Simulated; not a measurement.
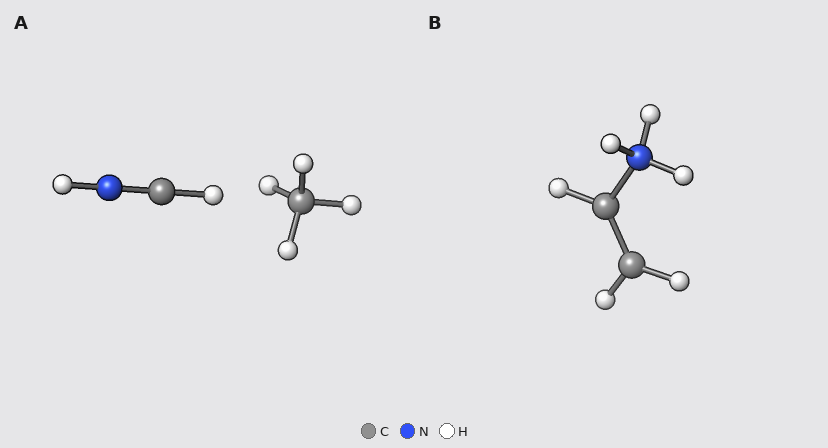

2 stationary structures of one formula. Charge +1, singlet. Geometries: PBE-D4/def2-SVP. Electronic energies: PBE-D4/def2-SVP, without zero-point energy. No frequency run is at hand to confirm each as a minimum. Each is one conformer, not always the lowest.

Question: Rank them by energy, lowest first.

Answer: B is lowest; A lies 1.767 eV above it.

Timing: of two timed runs behind this (inputs of 9 atoms), the shorter took 10 s of wall time and the longer 28 s, on 2 threads of Arm Neoverse V1. The hosts were shared with other jobs. The program was a development build.
